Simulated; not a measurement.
# CsBr2: a trial structure relaxed

Aim: relax CsBr2 from this start, cadmium chloride type (R-3m, No. 166), and see where it ends.

Method: DFT PBE, scalar-relativistic, plane waves, PAW.

1 further run of the same task is left out (it didn't finish).

## Step 1: Starting point

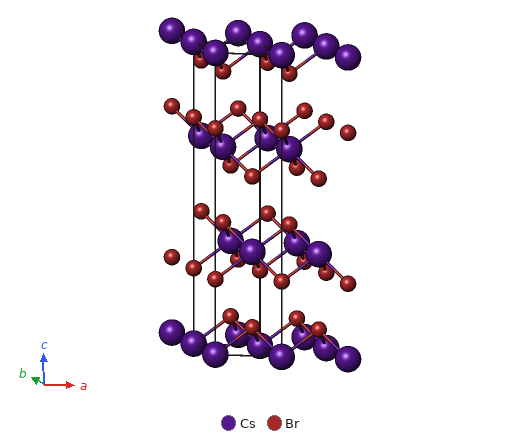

Start, viewed slightly off an axis; caesium purple, bromine red. 2×2×1 cells are drawn. Atoms on the faces are drawn again on the opposite ones. The cell drawn here is the conventional one.

Coordinates:

```
CELL_PARAMETERS angstrom
2.17988 1.25855 6.58379
-2.17988 1.25855 6.58379
0.00000 -2.51711 6.58379
ATOMIC_POSITIONS crystal
Cs 0.00000 0.00000 0.00000
Br 0.75000 0.75000 0.75000
Br 0.25000 0.25000 0.25000
```

This is candidate A: cadmium chloride type (R-3m, No. 166).

## Step 2: Probe: one point at the start (candidate A)

The input, input.yaml:

```yaml
crystal:
  lattice:
    - [2.179876999, 1.2585525722, 6.5837861775]
    - [-2.179876999, 1.2585525722, 6.5837861775]
    - [0.0, -2.5171051443, 6.5837861775]
  atoms:
    - { symbol: Cs, position: [0.0, 0.0, 0.0] }
    - { symbol: Br, position: [0.75, 0.75, 0.75] }
    - { symbol: Br, position: [0.25, 0.25, 0.25] }
basis:
  ecutwfc: 420
kpoints:
  mp_grid: { grid: [6, 6, 6] }
hamiltonian:
  xc: pbe
scf:
  occupations: { method: gaussian, width: 0.1 }
  lower_state_search: "off"
output:
  forces: true
  stress: true
  eigenvalues: true
```

On the command line:

```console
$ dft run input.yaml --threads 1 --pin off --max-ram 2560MiB --backend cpu --events-out ev --progress --plain --runs-dir out
```

What it wrote, cut to the lines that bear on the results:

```text
Warning: RAYON_NUM_THREADS=1 ignored (pool sized by the plan → 1); use --threads N
[...]
Pseudopotentials: kind: paw
Pseudopotential: Cs, paw, valence charge 9, recommended cutoff 420 eV (normal), Cs.paw
Pseudopotential: Br, paw, valence charge 7, recommended cutoff 420 eV (normal), Br.paw
Functional definition: PBE
[...]
Crystal: 3 atoms, lattice volume = 108.375 Å³
Basis set: ecut = 420 eV, 2141 PW (Γ), FFT grids on a1−a3, a2−a3, a3, exchange–correlation on 60×60×96 points (8 copies of the dense FFT grid, shifted against one another)
Bands: 16, of which v1, the nominal top of the filled ones, is band 12 counted from 1 (11 counted from 0)
Symmetry: 12 space group operations
[...]
SCF converged after 8 iterations
Free energy (F): -11237.952209 eV
[...]
E sigma→0 (E₀):  -11237.935370 eV
Entropy (-TS):   -0.033677 eV (-11.226 meV/atom)
Fermi energy:    2.532123 eV
[...]
--- Forces (eV/Å), atoms counted from 1 ---
  atom   1  Cs     0.00000000     0.00000000    -0.00000000
  atom   2  Br     0.00000000     0.00000000     1.94091988
  atom   3  Br     0.00000000    -0.00000000    -1.94091988
[...]
--- Stress (GPa, compression-positive) ---
       11.811811       0.000000       0.000000
        0.000000      11.811811      -0.000000
        0.000000      -0.000000       8.166800
  P = ⅓ Tr σ = 10.5968 GPa (105.968 kbar)
--- Band table (eV; the first three rows and the last of 32) ---
  k-point 0: bands = ["-16.7702", "-10.7205", "-10.4383", "-3.5027", "-3.5027", "-3.1327", "0.5953", "1.2804", "1.2804", "2.2783", "2.3254", "2.3254", "8.3298", "9.5299", "9.5299", "10.1642"]
[...]
```

It took 4 s on 1 thread of Arm Neoverse V2, shared host; peak memory 0.36 GiB.

The probe gives pressure 10.6 GPa, largest force 1.94 eV/Å, gap on this mesh none (metal). With stress or forces this large, a rough relaxation on a coarse mesh goes ahead of the careful one.

## Step 3: Coarse relaxation (candidate A)

input.yaml, as its differences from that of step 2:

```diff
@@ -22 +22,6 @@
   eigenvalues: true
+relax:
+  adjacent_minimum: "off"
+  f_tol: 0.04
+  max_steps: 70
+  cell: { stress_tol: 0.4 }
```

On the command line:

```console
$ dft run input.yaml --threads 1 --pin off --max-ram 2560MiB --backend cpu --events-out ev --progress --plain --runs-dir out
```

What it wrote:

```text
Warning: RAYON_NUM_THREADS=1 ignored (pool sized by the plan → 1); use --threads N
basis.fft_grid_basis auto: the FFT boxes are laid along the combinations [[1, 0, -1], [0, 1, -1], [0, 0, 1]] of the cell's own vectors, 4.360, 4.360 and 7.049 Å long. The dense box has 30×30×48 points. Along the cell's own vectors, as sized, it would have 48×48×48, 2.56 times as many. Of the 12 symmetry operations that the crystal satisfies within crystal.symmetry.tolerance (time reversal apart; of a slab, those that keep its plane) the dense box along the cell's own vectors carries 12, and the one as laid loses 8 of those. basis.fft_grid_basis: typed keeps the cell's own vectors: state it where this run's energies or levels are differenced outside the engine with another run's, or held beside a run that keeps those vectors.
Engine: dft, aarch64-unknown-linux-gnu
[... 4 set-up lines as earlier in the session ...]
  parameter kappa = 0.804
  parameter beta = 0.06672455060314922
  exchange = pbe_x(kappa = kappa, mu = beta*pi^2/3)
  correlation = pbe_c(beta = beta)
Crystal: 3 atoms, lattice volume = 108.375 Å³
Basis set: ecut = 420 eV, 2141 PW (Γ), FFT grids on a1−a3, a2−a3, a3, exchange–correlation on 60×60×96 points (8 copies of the dense FFT grid, shifted against one another)
Bands: 16, of which v1, the nominal top of the filled ones, is band 12 counted from 1 (11 counted from 0)
[... 1 set-up line as earlier in the session ...]
Space group: R-3m (ITA 166), of the structure as read, at distance tolerance 4.8e-5 Å
k-points: 32 of 216
Non-local potential: Cs, projectors of the file, l = 0: 3, l = 1: 2, l = 2: 2, l = 3: 2
Non-local potential: Br, projectors of the file, l = 0: 2, l = 1: 2, l = 2: 2
PAW form: soft (Blöchl's): semilocal exchange-correlation on the pseudo side does not see the compensation charge
PAW one-centre angular grid: Cs, 194 points (default); XC on 64 Gauss nodes
PAW one-centre angular grid: Br, 110 points (default); XC on 64 Gauss nodes
Initial density: superposition of atomic densities (neutral atoms: chi_scale 0, normalization atom), corrected by the library's trained network
Initial wavefunctions: pseudopotential atomic-orbital guess
Functional: x = pbe(κ = 0.804, μ = 0.2195149727645171), c = pbe(β = 0.06672455060314922)
SCF iter   1: F=—  HF=-11237.951798 eV  |F-HF|=—  |Δ(HF+E_count)|=         —  Δρ=2.23e-3  dr2=5.38e-3  ethr=1.77e-3  ⟨swp⟩=8.7  Hψ=3407  notcnv=0
preconditioner: auto → LDOS  [metal: Δε(μ)=0.019 eV  Ē_g=11.392 eV  σ=0.100 eV  W_gap=0.10  n_scr=22 (ndim 8)  ℏωp=16.3 eV  f_vac=0.072  D(μ)=6.63/eV (n_scr^D=60)  β→1.0]
SCF iter   2: F=—  HF=-11237.952390 eV  |F-HF|=—  |Δ(HF+E_count)|=   5.92e-4  Δρ=1.12e-3  dr2=1.19e-3  ethr=2.34e-5  ⟨swp⟩=2.0  Hψ=1218  notcnv=0
SCF iter   3: F=—  HF=-11237.952281 eV  |F-HF|=—  |Δ(HF+E_count)|=   1.09e-4  Δρ=3.17e-4  dr2=2.20e-4  ethr=5.19e-6  ⟨swp⟩=2.1  Hψ=857  notcnv=0
SCF iter   4: F=—  HF=-11237.952259 eV  |F-HF|=—  |Δ(HF+E_count)|=   2.22e-5  Δρ=1.61e-4  dr2=7.78e-5  ethr=9.57e-7  ⟨swp⟩=2.0  Hψ=889  notcnv=0
SCF iter   5: F=—  HF=-11237.952218 eV  |F-HF|=—  |Δ(HF+E_count)|=   4.09e-5  Δρ=9.56e-5  dr2=2.42e-5  ethr=3.38e-7  ⟨swp⟩=2.0  Hψ=889  notcnv=0
SCF iter   6: F=—  HF=-11237.952210 eV  |F-HF|=—  |Δ(HF+E_count)|=   8.08e-6  Δρ=4.72e-5  dr2=5.06e-6  ethr=1.05e-7  ⟨swp⟩=2.9  Hψ=904  notcnv=0
SCF iter   7: F=—  HF=-11237.952209 eV  |F-HF|=—  |Δ(HF+E_count)|=   1.38e-6  Δρ=1.17e-5  dr2=2.15e-7  ethr=2.20e-8  ⟨swp⟩=2.3  Hψ=751  notcnv=0
SCF iter   8: F=-11237.952209 eV  HF=-11237.952209 eV  |F-HF|=4.08e-9  |Δ(HF+E_count)|=   7.00e-8  Δρ=3.01e-6  dr2=1.44e-8  ethr=4.35e-10  ⟨swp⟩=6.6  Hψ=2719  notcnv=0
SCF 1 converged in 8 iterations: F = -11237.952209 eV  dr2 = 1.44e-8
relax step   1: F+E_penalty+E_count = -11237.95220891 eV  Δ(F+E_penalty+E_count) = +0.000e0 eV  max|allowed force component| = 1.941e0 eV/Å  Δτ_max = 0.0000 Å  P = +10.597 GPa  Ω = 108.375 Å³  (8 SCF iters, dr2 threshold 1.00e-7 eV, accepted)
Crystal: 3 atoms, lattice volume = 118.352 Å³
Basis set: ecut = 420 eV, 2291 PW (Γ), FFT grids on a1−a3, a2−a3, a3, exchange–correlation on 60×60×96 points (8 copies of the dense FFT grid, shifted against one another)
Initial density: handed on by an earlier stage of this run
Initial wavefunctions: those handed on with the density
iter 1 solved again at ethr=1.14e-4 eV; its pass at ethr=3.10e-3 eV (dr2=2.63e-2 eV) is discarded
SCF iter   1: F=—  HF=-11239.005539 eV  |F-HF|=—  |Δ(HF+E_count)|=         —  Δρ=4.40e-3  dr2=2.57e-2  ethr=1.14e-4  ⟨swp⟩=1.4  Hψ=4083  notcnv=0
preconditioner: auto → LDOS  [metal: Δε(μ)=0.011 eV  Ē_g=11.206 eV  σ=0.100 eV  W_gap=0.06  n_scr=22 (ndim 8)  ℏωp=15.6 eV  f_vac=0.065  D(μ)=8.55/eV (n_scr^D=102)  β→1.0]
SCF iter   2: F=—  HF=-11239.002235 eV  |F-HF|=—  |Δ(HF+E_count)|=   3.30e-3  Δρ=3.59e-3  dr2=1.01e-2  ethr=1.12e-4  ⟨swp⟩=2.2  Hψ=893  notcnv=0
SCF iter   3: F=—  HF=-11239.000544 eV  |F-HF|=—  |Δ(HF+E_count)|=   1.69e-3  Δρ=4.56e-4  dr2=7.10e-4  ethr=4.39e-5  ⟨swp⟩=2.8  Hψ=830  notcnv=0
SCF iter   4: F=—  HF=-11239.000575 eV  |F-HF|=—  |Δ(HF+E_count)|=   3.08e-5  Δρ=1.42e-4  dr2=7.01e-5  ethr=3.09e-6  ⟨swp⟩=2.2  Hψ=841  notcnv=0
SCF iter   5: F=—  HF=-11239.000581 eV  |F-HF|=—  |Δ(HF+E_count)|=   6.10e-6  Δρ=8.21e-5  dr2=2.71e-5  ethr=3.05e-7  ⟨swp⟩=2.3  Hψ=823  notcnv=0
SCF iter   6: F=—  HF=-11239.000573 eV  |F-HF|=—  |Δ(HF+E_count)|=   7.50e-6  Δρ=5.26e-5  dr2=6.86e-6  ethr=1.18e-7  ⟨swp⟩=2.0  Hψ=688  notcnv=0
SCF iter   7: F=—  HF=-11239.000570 eV  |F-HF|=—  |Δ(HF+E_count)|=   2.74e-6  Δρ=1.55e-5  dr2=4.74e-7  ethr=2.98e-8  ⟨swp⟩=2.0  Hψ=800  notcnv=0
SCF iter   8: F=-11239.000570 eV  HF=-11239.000570 eV  |F-HF|=3.60e-9  |Δ(HF+E_count)|=   2.69e-8  Δρ=3.36e-6  dr2=1.70e-8  ethr=1.30e-9  ⟨swp⟩=6.7  Hψ=2599  notcnv=0
SCF 2 converged in 8 iterations: F = -11239.000570 eV  dr2 = 1.70e-8
relax step   2: F+E_penalty+E_count = -11239.00057049 eV  Δ(F+E_penalty+E_count) = -1.048e0 eV  max|allowed force component| = 9.854e-1 eV/Å  Δτ_max = 0.1974 Å  P = +4.701 GPa  Ω = 118.352 Å³  energy of the carried Pulay correction = -3.674e-4 eV  (8 SCF iters, dr2 threshold 3.00e-7 eV, accepted)
Crystal: 3 atoms, lattice volume = 125.242 Å³
Basis set: ecut = 420 eV, 2483 PW (Γ), FFT grids on a1−a3, a2−a3, a3, exchange–correlation on 60×60×96 points (8 copies of the dense FFT grid, shifted against one another)
iter 1 solved again at ethr=7.41e-5 eV; its pass at ethr=3.10e-3 eV (dr2=1.70e-2 eV) is discarded
SCF iter   1: F=—  HF=-11239.422833 eV  |F-HF|=—  |Δ(HF+E_count)|=         —  Δρ=3.57e-3  dr2=1.51e-2  ethr=7.41e-5  ⟨swp⟩=2.2  Hψ=4018  notcnv=0
preconditioner: auto → LDOS  [metal: Δε(μ)=0.003 eV  Ē_g=11.011 eV  σ=0.100 eV  W_gap=0.02  n_scr=22 (ndim 8)  ℏωp=15.2 eV  f_vac=0.066  D(μ)=10.52/eV (n_scr^D=128)  β→1.0]
SCF iter   2: F=—  HF=-11239.421934 eV  |F-HF|=—  |Δ(HF+E_count)|=   8.98e-4  Δρ=2.24e-3  dr2=6.78e-3  ethr=6.56e-5  ⟨swp⟩=2.3  Hψ=800  notcnv=0
SCF iter   3: F=—  HF=-11239.421038 eV  |F-HF|=—  |Δ(HF+E_count)|=   8.96e-4  Δρ=7.06e-4  dr2=1.79e-3  ethr=2.95e-5  ⟨swp⟩=2.5  Hψ=812  notcnv=0
SCF iter   4: F=—  HF=-11239.420698 eV  |F-HF|=—  |Δ(HF+E_count)|=   3.40e-4  Δρ=3.83e-4  dr2=5.93e-4  ethr=7.77e-6  ⟨swp⟩=1.0  Hψ=512  notcnv=0
SCF iter   5: F=—  HF=-11239.420489 eV  |F-HF|=—  |Δ(HF+E_count)|=   2.09e-4  Δρ=1.12e-4  dr2=4.53e-5  ethr=2.58e-6  ⟨swp⟩=2.8  Hψ=842  notcnv=0
SCF iter   6: F=—  HF=-11239.420464 eV  |F-HF|=—  |Δ(HF+E_count)|=   2.48e-5  Δρ=2.50e-5  dr2=1.27e-6  ethr=1.97e-7  ⟨swp⟩=2.1  Hψ=799  notcnv=0
SCF iter   7: F=-11239.420464 eV  HF=-11239.420464 eV  |F-HF|=3.73e-8  |Δ(HF+E_count)|=   2.93e-7  Δρ=5.15e-6  dr2=3.55e-8  ethr=1.30e-9  ⟨swp⟩=7.4  Hψ=2940  notcnv=0
SCF 3 converged in 7 iterations: F = -11239.420464 eV  dr2 = 3.55e-8
relax step   3: F+E_penalty+E_count = -11239.42046408 eV  Δ(F+E_penalty+E_count) = -4.199e-1 eV  max|allowed force component| = 3.779e-1 eV/Å  Δτ_max = 0.1961 Å  P = +1.970 GPa  Ω = 125.242 Å³  energy of the carried Pulay correction = -6.029e-4 eV  (7 SCF iters, dr2 threshold 3.00e-7 eV, accepted)
[... from here on, the SCF cycles and remarks between the steps are left out ...]
relax step   4: F+E_penalty+E_count = -11239.57863106 eV  Δ(F+E_penalty+E_count) = -1.582e-1 eV  max|allowed force component| = 1.984e-1 eV/Å  Δτ_max = 0.0333 Å  P = +0.879 GPa  Ω = 134.674 Å³  energy of the carried Pulay correction = -9.039e-4 eV  (7 SCF iters, dr2 threshold 3.00e-7 eV, accepted)
relax step   5: F+E_penalty+E_count = -11239.67541963 eV  Δ(F+E_penalty+E_count) = -9.679e-2 eV  max|allowed force component| = 9.996e-2 eV/Å  Δτ_max = 0.0450 Å  P = +0.188 GPa  Ω = 141.969 Å³  energy of the carried Pulay correction = -1.121e-3 eV  (7 SCF iters, dr2 threshold 3.00e-7 eV, accepted)
relax step   6: F+E_penalty+E_count = -11239.73800337 eV  Δ(F+E_penalty+E_count) = -6.258e-2 eV  max|allowed force component| = 8.753e-2 eV/Å  Δτ_max = 0.0637 Å  P = +0.002 GPa  Ω = 142.571 Å³  energy of the carried Pulay correction = -1.139e-3 eV  (7 SCF iters, dr2 threshold 3.00e-7 eV, accepted)
relax step   7: F+E_penalty+E_count = -11239.78436156 eV  Δ(F+E_penalty+E_count) = -4.636e-2 eV  max|allowed force component| = 8.920e-2 eV/Å  Δτ_max = 0.0853 Å  P = +0.032 GPa  Ω = 140.713 Å³  energy of the carried Pulay correction = -1.085e-3 eV  (7 SCF iters, dr2 threshold 3.00e-7 eV, accepted)
relax step   8: F+E_penalty+E_count = -11239.78761708 eV  Δ(F+E_penalty+E_count) = -3.256e-3 eV  max|allowed force component| = 1.798e-4 eV/Å  Δτ_max = 0.1071 Å  P = +0.356 GPa  Ω = 137.869 Å³  energy of the carried Pulay correction = -1.001e-3 eV  (6 SCF iters, dr2 threshold 3.00e-7 eV, accepted)
relax step   9: F+E_penalty+E_count = -11239.80066974 eV  Δ(F+E_penalty+E_count) = -1.305e-2 eV  max|allowed force component| = 4.640e-2 eV/Å  Δτ_max = 0.0005 Å  P = +0.183 GPa  Ω = 139.179 Å³  energy of the carried Pulay correction = -1.040e-3 eV  (6 SCF iters, dr2 threshold 3.00e-7 eV, accepted)
relax step  10: F+E_penalty+E_count = -11239.80472388 eV  Δ(F+E_penalty+E_count) = -4.054e-3 eV  max|allowed force component| = 3.147e-2 eV/Å  Δτ_max = 0.0381 Å  P = +0.121 GPa  Ω = 140.073 Å³  energy of the carried Pulay correction = -1.066e-3 eV  (6 SCF iters, dr2 threshold 1.35e-7 eV, accepted)
relax step  11: F+E_penalty+E_count = -11239.80766698 eV  Δ(F+E_penalty+E_count) = -2.943e-3 eV  max|allowed force component| = 3.943e-3 eV/Å  Δτ_max = 0.0838 Å  P = +0.018 GPa  Ω = 142.059 Å³  energy of the carried Pulay correction = -1.124e-3 eV  (7 SCF iters, accepted)
relax step  12: F+E_penalty+E_count = -11239.85745882 eV  Δ(F+E_penalty+E_count) = -4.979e-2 eV  max|allowed force component| = 3.212e-3 eV/Å  Δτ_max = 0.0000 Å  P = +0.487 GPa  Ω = 142.059 Å³  stress off target by 6.69e-1 GPa  SCF on the basis re-selected at this cell (its energy is not comparable with the rows above)  (5 SCF iters)
relax step  13: F+E_penalty+E_count = -11239.87328059 eV  Δ(F+E_penalty+E_count) = -1.582e-2 eV  max|allowed force component| = 5.187e-3 eV/Å  Δτ_max = 0.0125 Å  P = +0.189 GPa  Ω = 147.563 Å³  energy of the carried Pulay correction = -1.667e-4 eV  (5 SCF iters, dr2 threshold 3.00e-7 eV, accepted)
relax step  14: F+E_penalty+E_count = -11239.87728738 eV  Δ(F+E_penalty+E_count) = -4.007e-3 eV  max|allowed force component| = 4.720e-3 eV/Å  Δτ_max = 0.0126 Å  P = +0.035 GPa  Ω = 151.127 Å³  energy of the carried Pulay correction = -2.925e-4 eV  (7 SCF iters, accepted)
Basis set: ecut = 420 eV, 2941 PW (Γ), FFT grids on a1−a3, a2−a3, a3, exchange–correlation on 80×80×90 points (8 copies of the dense FFT grid, shifted against one another)
iter 1 solved again at ethr=1.76e-7 eV; its pass at ethr=3.10e-3 eV (dr2=4.05e-5 eV) is discarded
SCF iter   1: F=—  HF=-11239.877431 eV  |F-HF|=—  |Δ(HF+E_count)|=         —  Δρ=2.15e-5  dr2=9.90e-8  ethr=1.76e-7  ⟨swp⟩=4.0  Hψ=5060  notcnv=0
preconditioner: auto → LDOS  [metal: Δε(μ)=0.023 eV  Ē_g=10.729 eV  σ=0.100 eV  W_gap=0.13  n_scr=20 (ndim 8)  ℏωp=13.8 eV  f_vac=0.172  D(μ)=8.28/eV (n_scr^D=70)  β→1.0]
SCF iter   2: F=—  HF=-11239.877467 eV  |F-HF|=—  |Δ(HF+E_count)|=   3.58e-5  Δρ=1.95e-6  dr2=5.30e-9  ethr=4.30e-10  ⟨swp⟩=2.7  Hψ=975  notcnv=0
SCF iter   3: F=-11239.877467 eV  HF=-11239.877467 eV  |F-HF|=3.64e-11  |Δ(HF+E_count)|=   1.04e-9  Δρ=5.06e-7  dr2=2.47e-10  ethr=8.35e-12  ⟨swp⟩=7.5  Hψ=2759  notcnv=0
SCF 15 converged in 3 iterations: F = -11239.877467 eV  dr2 = 2.47e-10
relax step  15: F+E_penalty+E_count = -11239.87746658 eV  Δ(F+E_penalty+E_count) = -1.792e-4 eV  max|allowed force component| = 4.710e-3 eV/Å  Δτ_max = 0.0000 Å  P = +0.032 GPa  Ω = 151.127 Å³  stress off target by 3.85e-2 GPa  SCF on the basis re-selected at this cell (its energy is not comparable with the rows above)  (3 SCF iters)
basis re-selected at this cell: Δ(F+E_penalty+E_count) = -1.792e-4 eV, ΔP = -0.003 GPa vs the last step (what re-selecting the basis moved, of the pressure what is left beyond the Pulay correction that the steps carried, after the strain that the cell walked since its last selection, with what the two solves' SCF thresholds leave and, on support functions, any second-order correction that the steps lacked; it is no measure of the basis error at this ecutwfc). The dense FFT grid was sized anew with the basis: this SCF ran on 40×40×45 points, the steps before it on 36×36×45, so part of this shift can come from that change (see relax.cell in the input reference). This SCF's stress stands 3.85e-2 GPa from its target on what of the cell is left free (relax.cell.stress_tol is 4.00e-1 GPa) and its largest allowed force component is 4.71e-3 eV/Å (relax.f_tol is 4.00e-2 eV/Å): within both
SCF converged after 3 iterations
Free energy (F): -11239.877467 eV
Harris-Foulkes:  -11239.877467 eV  (|F-HF|=3.64e-11)
Internal energy: -11239.836044 eV  (E = F + TS)
E sigma→0 (E₀):  -11239.856756 eV
Entropy (-TS):   -0.041422 eV (-13.807 meV/atom)
Fermi energy:    0.459761 eV
--- Per-component energies (eV) ---
  E_band       = -130.388352
  E_kinetic    = 407.212945
  E_local      = -862.027011  (includes V_loc(G=0)·N_el)
  E_nonlocal   = 170.263488
  E_hartree    = 264.674605
  E_xc         = -701.409157
  E_vxc        = -331.019948  (∫ρ·V_xc dr)
  E_paw        = -9560.174209  (= ΣΔE_a)
  E_vpaw       = -44.166978  (= ΣTr[D̂ρ^β])
  E_aug_tail   = -0.000002  (compensation charges beyond the density's cutoff)
  E_ewald      = -958.376703
  E_smearing   = -0.041422  (= −TS)
  E_closure    = -0.000000  (closes the sum)
  Σ components = -11239.877467   (vs F -11239.877467, Δ=0.00e0)
--- Forces (eV/Å), atoms counted from 1 ---
  atom   1  Cs     0.00000000     0.00000000     0.00000000
  atom   2  Br     0.00000000    -0.00000000    -0.00471029
  atom   3  Br     0.00000000     0.00000000     0.00471029
  max |Σ_I F_I| component: 1.39e-17 eV/Å
--- Stress (GPa, compression-positive) ---
        0.038474      -0.000000      -0.000000
       -0.000000       0.038474      -0.000000
       -0.000000      -0.000000       0.018009
  P = ⅓ Tr σ = 0.0317 GPa (0.317 kbar)
--- Band table (eV; the first three rows and the last of 32) ---
  k-point 0: bands = ["-19.3077", "-12.6863", "-12.1390", "-6.1966", "-6.1296", "-6.1296", "-1.0406", "-1.0406", "-0.6748", "-0.0497", "0.2595", "0.2595", "4.8432", "7.0049", "7.0049", "8.7210"]
  k-point 1: bands = ["-19.3062", "-12.6580", "-12.1745", "-6.1913", "-6.1489", "-6.1362", "-1.0934", "-1.0038", "-0.6764", "-0.0810", "0.2237", "0.3214", "5.2529", "6.7549", "7.2775", "8.1295"]
  k-point 2: bands = ["-19.3034", "-12.5801", "-12.2678", "-6.2107", "-6.1507", "-6.1491", "-1.1906", "-0.9800", "-0.7677", "-0.0528", "0.2411", "0.4411", "6.0720", "6.5437", "7.8805", "7.9365"]
  k-point 31: bands = ["-19.3039", "-12.7195", "-12.1484", "-6.1448", "-6.1448", "-6.0116", "-0.8906", "-0.8906", "-0.7128", "-0.3475", "0.1539", "0.1539", "5.7924", "6.9127", "7.2503", "7.2503"]
--- Relaxed structure (13 steps of the walk, 13 accepted, 2 SCFs on fresh bases) ---
  F+E_penalty+E_count = -11239.87746658 eV   max|allowed force component| = 4.710e-3 eV/Å   (the final SCF, on the basis selected at the relaxed cell)
  cell:  # Å, volume = 151.1275 Å³
    - [2.7788663387757038, 1.604379228748444, 5.649596592247334]
    - [-2.7788663387757038, 1.604379228748444, 5.649596592247334]
    - [1.8478212738532318e-33, -3.2087584574539827, 5.649596592259518]
  atoms:
    - { symbol: Cs, position: [8.599830743683725e-20, 8.599830743683719e-20, 8.599830746531504e-20] }
    - { symbol: Br, position: [0.7929936049272196, 0.7929936049272196, 0.7929936049272195] }
    - { symbol: Br, position: [0.20700639507278057, 0.20700639507278057, 0.20700639507278054] }
```

It took 68 s on 1 thread of Arm Neoverse V2, shared host; peak memory 0.41 GiB.

The steps of the relaxation:

```
step  E - E(step 1) (eV/cell)  largest force component (eV/Å)  pressure (GPa)  volume (Å³)
   1                   0.0000                          1.9409           10.60       108.38
   2                  -1.0484                          0.9854            4.70       118.35
   3                  -1.4683                          0.3779            1.97       125.24
   4                  -1.6264                          0.1984            0.88       134.67
   5                  -1.7232                          0.1000            0.19       141.97
   6                  -1.7858                          0.0875            0.00       142.57
   7                  -1.8322                          0.0892            0.03       140.71
   8                  -1.8354                          0.0002            0.36       137.87
   9                  -1.8485                          0.0464            0.18       139.18
  10                  -1.8525                          0.0315            0.12       140.07
  11                  -1.8555                          0.0039            0.02       142.06
  12                  -1.9053                          0.0032            0.49       142.06
  13                  -1.9211                          0.0052            0.19       147.56
  14                  -1.9251                          0.0047            0.04       151.13
  15                  -1.9253                          0.0047            0.03       151.13
```

Step 1 is the start. Steps 12, 15 each repeat the geometry before them on a plane-wave basis chosen anew, so the energy can jump there without any move.

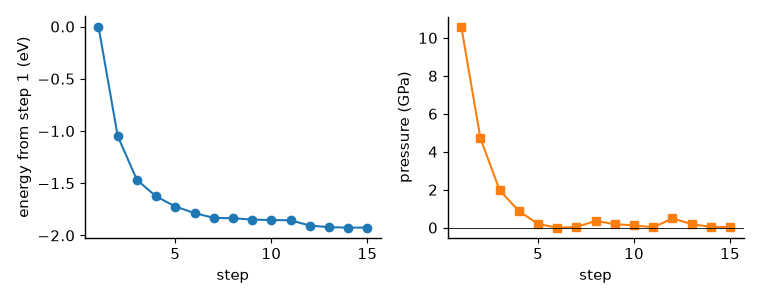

Energy and pressure along the relaxation.

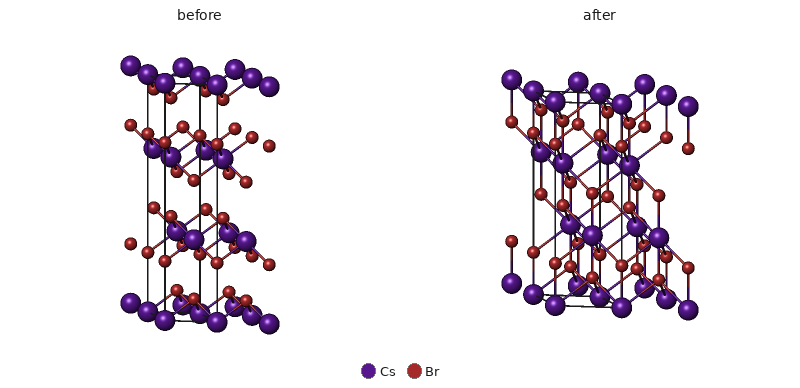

Before and after, at one scale.

Lengths and angles in the start's conventional setting:

|  | before | after | change |
| --- | --- | --- | --- |
| a (Å) | 4.360 | 5.558 | +27.5 % |
| b (Å) | 4.360 | 5.558 | +27.5 % |
| c (Å) | 19.751 | 16.949 | -14.2 % |
| volume (Å³/atom) | 36.13 | 50.38 | +39.4 % |
| shortest distance (Å) | 3.007 | 3.488 | +16.0 % |
| space group (0.01 Å) | R-3m | R-3m | same |

The run keeps the 12 symmetry operations of the start, so it could not have lowered the symmetry.

(Part 1 of 2 ends here.)
